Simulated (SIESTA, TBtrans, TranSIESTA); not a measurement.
# 11 atomic layers of GaP(001), P-terminated, between Al(100) leads (relaxed at zero bias, lead layers held): electron transport, part 4 of 4

Which level of theory is enough for the transmission of 11 atomic layers of GaP(001), P-terminated, between Al(100) leads (relaxed at zero bias, lead layers held)? The current runs along the third cell vector; the first and last atoms are layers of the leads.

SIESTA 5.4.2, TranSIESTA 5.4.2 and TBtrans 5.4.2; PBE, numerical atomic orbitals (DZP), PseudoDojo norm-conserving files converted to PSML; other levels are named step by step (the session's first sound run).

So far, conductance (G₀): step 5 (transmission at zero bias) 0.0160; step 7 (case periodic cell) 0.0159; step 9 (case basis SZP, periodic cell) 0.0128; step 11 (LDA PseudoDojo norm-conserving, case functional LDA, periodic …) 0.0206.

### 13. T(E) at 0 V

This step: PBE, numerical atomic orbitals (DZP), PseudoDojo norm-conserving files converted to PSML; Hamiltonian of the periodic cell between leads' self-energies (TBtrans 5.4.2).

TBT.fdf

```
TS.Voltage 0 eV
TBT.HS DEV.TSHS
%block TBT.k
  24 0 0 0.0
  0 24 0 0.0
  0 0 1 0.0
%endblock TBT.k
%block TBT.Contour.line
  from -0.62 eV to 0.62 eV
  delta 0.04 eV
  method mid-rule
%endblock TBT.Contour.line
TBT.T.Bulk true
TBT.DOS.Gf true
TBT.T.Eig 0
TBT.Elecs.Eta 0.0001 eV
%include DEV.fdf
```

Started as:

```bash
> OMP_NUM_THREADS=1 mpirun -n 4 tbtrans TBT.fdf > dense.tbt0.out
```

What it wrote:

```text
[set-up: chosen lines alone; mixer, timer, moment and ruler lines and repeats of a warning are left out throughout]
                           *  WELCOME TO TBtrans  *
reinit: Reading from file TBT.fdf
reinit: System Label: DEV
tbt: Number of transport k-points = 290
tbt: Electronic temperature (reference)             =  300.0000 K
tbt: No applied bias
tbt:           >> Electrodes <<
tbt: >> Left
tbt:   Chemical shift                               =    0.000000 eV
tbt:   Electronic temperature                       =  300.000000 K
[...]
tbt:   Electronic temperature                       =  300.000000 K
tbt:   Electrode self-energy imaginary Eta          =  0.1000E-03 eV
ts:              >> TBtrans contour <<
 Left principal cell is perfect!
 Right principal cell is perfect!
Region (21): [A]-device
  [ 9 -- 29 ]
  [ 1 -- 8 ]
  [ 9 -- 14 ]
  [ 30 -- 37 ]
  [ 23 -- 29 ]
Region (4): [TRI] device region
tbt: [memory] sum of electrode and sparse: 25.393 MB
tbt: Estimated file size of DEV.TBT.nc: 17.471 MB
[...]
Currents (ensure entire Fermi function window):
Left -> Right, V [V] / I [A]:  0.00000     V /  0.00000     A
Left -> Right, V [V] / P [W]:  0.00000     V /  0.00000     W
```

Run time: 5.5 min. Hardware: 4 MPI ranks of Arm Neoverse V2, shared host; peak memory 0.32 GiB.

One spin. Transmission against energy, zero at the Fermi level:

| energy (eV) | transmission |
| --- | --- |
| -0.600 | 0.0104 |
| -0.480 | 0.00851 |
| -0.320 | 0.00928 |
| -0.200 | 0.0103 |
| -0.080 | 0.0158 |
| 0.000 | 0.0173 |
| 0.080 | 0.0164 |
| 0.200 | 0.0280 |
| 0.320 | 0.0427 |
| 0.480 | 0.0764 |
| 0.600 | 0.105 |

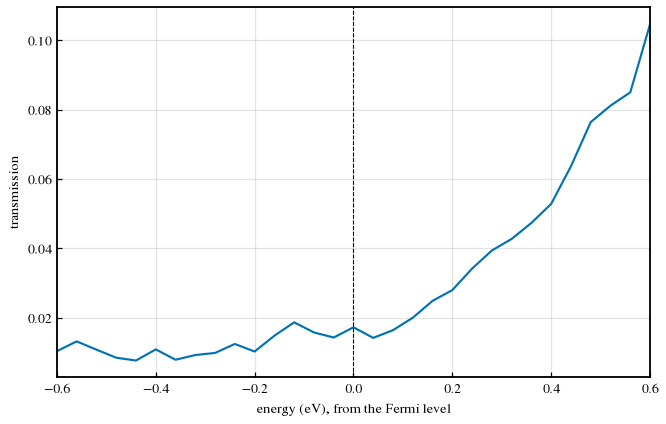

Transmission against energy.

The conductance is 0.0158 G0, 0.98 % under that of the case PBE, DZP. Per area that is a resistance of 0.133 Ω µm².

### 14. Levels compared

This step: transmission of one junction over levels of basis, functional and code, with cost (SIESTA post-processed).

The levels are set side by side. They share one geometry, unless a row names other leads, so they differ by the settings that each row names.

Times from shared hosts. Ladder, by row:

```csv
level,program,"T at E_F, sum over listed spins",conductance (G0),r.m.s. of T(E) from the first row,"core-minutes, all zero-bias steps"
"PBE, DZP",TBtrans,0.0145,0.01595,0,39.07
periodic cell,TBtrans,0.01661,0.0159,0.003818,22
"basis SZP, periodic cell",TBtrans,0.01248,0.0128,0.006747,10.47
"functional LDA, periodic cell",TBtrans,0.02054,0.02058,0.01131,22.53
"periodic cell, transverse k mesh 24×24",TBtrans,0.01727,0.0158,0.005201,39.71
```

1e-10 stands for smaller values and for energies where a level's lead has no channel. The transmission by energy, zero at the Fermi level:

```
energy (eV)  PBE, DZP  periodic cell  basis SZP, periodic cell  functional LDA, periodic cell  periodic cell, transverse k mesh …
     -0.600    0.0117        0.00940                    0.0101                         0.0135                              0.0104
     -0.400   0.00898        0.00829                   0.00619                         0.0116                              0.0109
     -0.200    0.0228         0.0162                    0.0222                         0.0179                              0.0103
      0.000    0.0145         0.0166                    0.0125                         0.0205                              0.0173
      0.200    0.0256         0.0249                    0.0202                         0.0304                              0.0280
      0.400    0.0493         0.0528                    0.0475                         0.0580                              0.0529
      0.600    0.0972          0.101                    0.0840                          0.121                               0.105
```

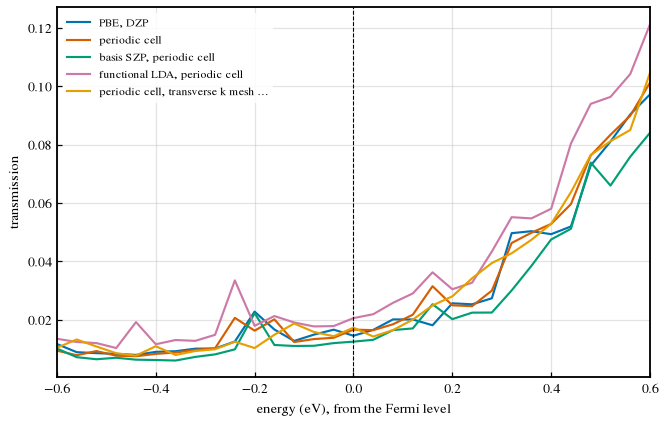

Transmission, plotted against energy.

### 15. What came out

```yaml
conductance_pbe_dzp: 0.0160 G₀
conductance_periodic_cell: 0.0159 G₀
conductance_basis_szp_periodic_cell: 0.0128 G₀
conductance_functional_lda_periodic_cell: 0.0206 G₀
conductance_periodic_cell_transverse_k_mesh_24x24: 0.0158 G₀
largest_force_component_left_on_a_free_atom_in_the_relaxation_shown_at_its_settings: 0.0717 eV/Å
```

What this shows: The conductance is 0.0160 G0 by PBE, DZP and spans 0.0128 (basis SZP, periodic cell) to 0.0206 G0 (functional LDA, periodic cell) over the 5 levels of the ladder counted here; side tests aren't counted. So the choice matters moderately. In the case PBE, DZP the junction passes 0.49 % of what the lead's channels allow. Among rungs that give a conductance the cost spans 10 to 40 core-minutes on shared hosts, where costs within about 30 % count as alike and the number of cycles enters too; among the ladder's rungs the cheapest within 10 % of the conductance by PBE, DZP is periodic cell, a match at the Fermi level that need not hold over the whole curve. In the case PBE, DZP T(E) doesn't run one way near the Fermi level; it lies from 0.015 to 0.020 within 0.08 eV. T(E) is not on one transverse mesh throughout (12×12 and 24×24), so differences between cases hold the meshes' errors too. TranSIESTA warns that the electrodes have fewer than the 20 k-points along the current that it recommends. The first level has open boundaries; rungs on a periodic cell are best compared with each other, since against an open run the change of boundary enters too. The barrier is strained to the lead's lattice, with one termination and registry; semilocal functionals give it too small a gap. Of the session's 17 records, 4 are not shown: repeated electrode runs and relaxations, cycles of the same form as earlier ones, some side tests of settings, or summaries that rest on unsound runs.

[Logs are printed without paths, hosts, clocks, repeated set-up lines and the standing remarks that a program may print on its own settings, such as how far it seeks lower states.]

[Hosts, paths, dates, database ids (printed as entryN), source tags and the programs' standing remarks are cut or masked in the printed files.]

[The hand estimate by Mott's formula is printed only where it lies within 25 % of the full integral.]
